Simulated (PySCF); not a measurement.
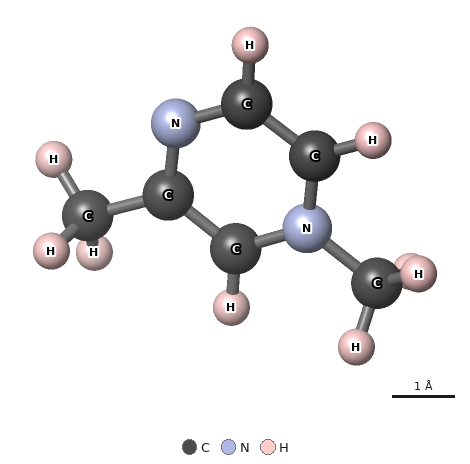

The structure as given in the input (ball-and-stick view, seen at a tilt). Bond lengths as drawn: C–C 1.39 to 1.48 Å, C–H 1.08 to 1.09 Å and C–N 1.31 to 1.44 Å.

## NMR shielding calculation, with input and output: C6H9N2 (charge +1)

The run: NMR shielding calculation of C6H9N2, charge +1, SMILES Cc1c[n+](C)ccn1. Method and program: GIAO PBE0/pcSseg-1 NMR shielding, non-relativistic, gas phase (PySCF 2.14.0).

The geometry comes from this level: GFN2-xTB. Figures and captions count atoms from 1; the log counts them from 0 in places.

Input file
```
{"job": {"kind": "nmr", "xc": "PBE0", "basis": "pcSseg-1"}, "charge": 1, "multiplicity": 1}
C      2.662257    -0.306113    -0.243781
C      1.275683     0.189600    -0.111600
C      0.181213    -0.681621    -0.018011
N     -1.056412    -0.196899     0.087997
C     -2.178502    -1.098304     0.208415
C     -1.250993     1.125998     0.108856
C     -0.147098     1.966117     0.011626
N      1.078379     1.502844    -0.094959
H      3.356318     0.449695     0.113552
H      2.808832    -1.241263     0.289376
H      2.886429    -0.480923    -1.297197
H      0.310088    -1.754145    -0.028379
H     -3.085393    -0.629393    -0.168848
H     -1.991127    -2.016019    -0.346509
H     -2.336036    -1.357628     1.258008
H     -2.259113     1.499214     0.200792
H     -0.261522     3.040870     0.020751
```

The first line tells a small driver script what to run in PySCF; the rest is the geometry in Å.

Machine: 1 CPU thread, shared host.

Run as:
```bash
OMP_NUM_THREADS=1 python <driver script> task.json out
```

What the program printed
```
coarse grid: 14224 points
cycle   1  E = -342.7533515028  dE =  1.726e+00  |g| = 4.879e-01  |ddm| = 3.750e+00
cycle   2  E = -342.6482692550  dE =  1.051e-01  |g| = 8.473e-01  |ddm| = 1.412e+00
cycle   3  E = -342.8112527986  dE = -1.630e-01  |g| = 1.134e-01  |ddm| = 8.539e-01
cycle   4  E = -342.8136136917  dE = -2.361e-03  |g| = 5.166e-02  |ddm| = 1.310e-01
cycle   5  E = -342.8142440989  dE = -6.304e-04  |g| = 1.114e-02  |ddm| = 6.727e-02
cycle   6  E = -342.8142655124  dE = -2.141e-05  |g| = 4.462e-03  |ddm| = 1.204e-02
cycle   7  E = -342.8142696998  dE = -4.187e-06  |g| = 4.044e-04  |ddm| = 3.268e-03
final grid: 137584 points
cycle   8  E = -342.8569851491  dE = -4.542e-05  |g| = 7.454e-03  |ddm| = 3.507e-02
cycle   9  E = -342.8569851851  dE = -3.593e-08  |g| = 7.698e-03  |ddm| = 1.278e-02
cycle  10  E = -342.8569989448  dE = -1.376e-05  |g| = 1.352e-03  |ddm| = 6.667e-03
cycle  11  E = -342.8569993234  dE = -3.786e-07  |g| = 2.080e-04  |ddm| = 1.161e-03
cycle  12  E = -342.8569993303  dE = -6.922e-09  |g| = 8.571e-05  |ddm| = 2.414e-04
cycle  13  E = -342.8569993318  dE = -1.527e-09  |g| = 3.517e-05  |ddm| = 1.033e-04
cycle  14  E = -342.8569993321  dE = -2.793e-10  |g| = 8.753e-06  |ddm| = 3.496e-05
```

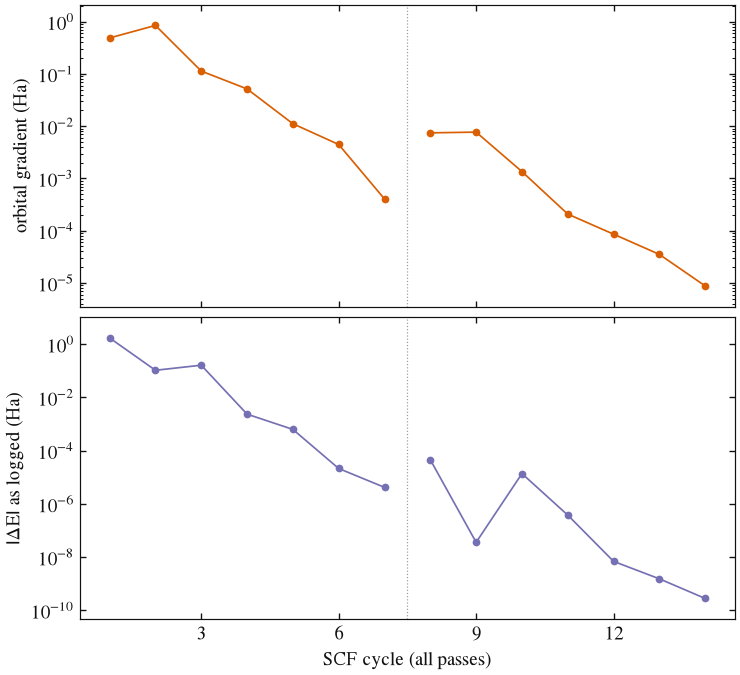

Convergence of the self-consistent field: orbital gradient and size of the energy change against the SCF cycle. The dotted line marks the change from a coarse to the final integration grid. The first 7 cycles use a coarse grid, the final grid takes over at cycle 8, and the field converges after 14 cycles in all.

```
converged SCF energy = -342.8569993321

GIAO shielding tensors (ppm)
atom      isotropic    diamagn.    paramagn.     s11        s22        s33       span
  0 C      160.654     246.821     -86.167    145.477    149.043    187.442     41.966
  1 C       10.473     260.127    -249.655    -82.650    -32.835    146.903    229.553
  2 C       48.702     259.349    -210.647    -30.824     34.581    142.348    173.171
  3 N       24.731     335.831    -311.100   -140.463    -14.946    229.603    370.065
  4 C      139.181     244.987    -105.805    105.006    124.228    188.310     83.304
  5 C       51.183     256.151    -204.968    -31.886     33.950    151.485    183.371
  6 C       26.679     252.789    -226.110    -81.534     12.505    149.067    230.601
  7 N     -158.946     329.525    -488.471   -574.340   -206.356    303.857    878.196
  8 H       27.895      26.870       1.025     23.256     26.271     34.157     10.902
  9 H       28.574      28.237       0.337     23.897     28.211     33.614      9.717
 10 H       28.136      26.836       1.300     24.813     25.835     33.761      8.948
 11 H       23.517      34.346     -10.829     18.532     22.167     29.853     11.321
 12 H       27.271      27.430      -0.159     22.428     26.507     32.879     10.451
 13 H       27.243      28.198      -0.955     22.388     26.648     32.693     10.306
 14 H       26.891      27.244      -0.353     23.448     24.179     33.045      9.597
 15 H       23.589      30.806      -7.217     19.466     22.854     28.447      8.980
 16 H       21.689      28.570      -6.881     18.218     21.209     25.641      7.422
```

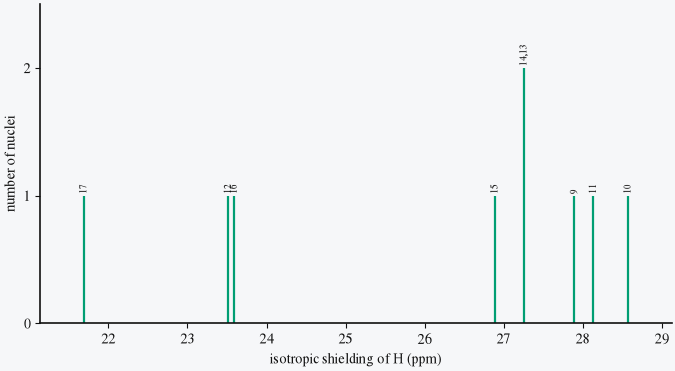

Isotropic shieldings of the hydrogen nuclei in this fixed geometry, labelled by atom number; shielding grows to the right, so chemical shift grows to the left. The least shielded is H17 (21.7 ppm), the most shielded H10 (28.6 ppm).

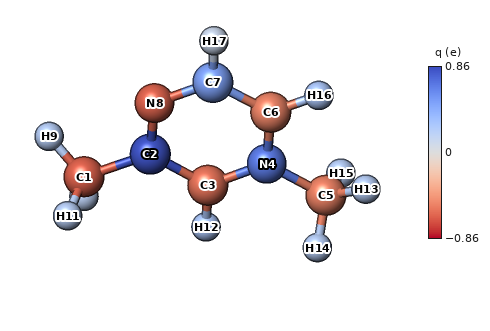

ESP-fitted charges, as the colour of each atom (ball-and-stick view, seen at a tilt; atoms are numbered from 1 in the order of the input). By element: C −0.63 to +0.82, N −0.62 to +0.66 and H +0.11 to +0.27 e.

Summary

```csv
quantity,value
outcome,converged
total energy,−342.856999 hartree
HOMO,−12.67 eV
LUMO,−7.25 eV
"isotropic shielding, C",10.5 to 160.7 ppm
"isotropic shielding, N",−158.9 to 24.7 ppm
"isotropic shielding, H",21.7 to 28.6 ppm
wall time,23 s
peak memory,0.82 GiB
```

Hardware: one thread of Arm Neoverse V1. The machine was shared with other jobs.
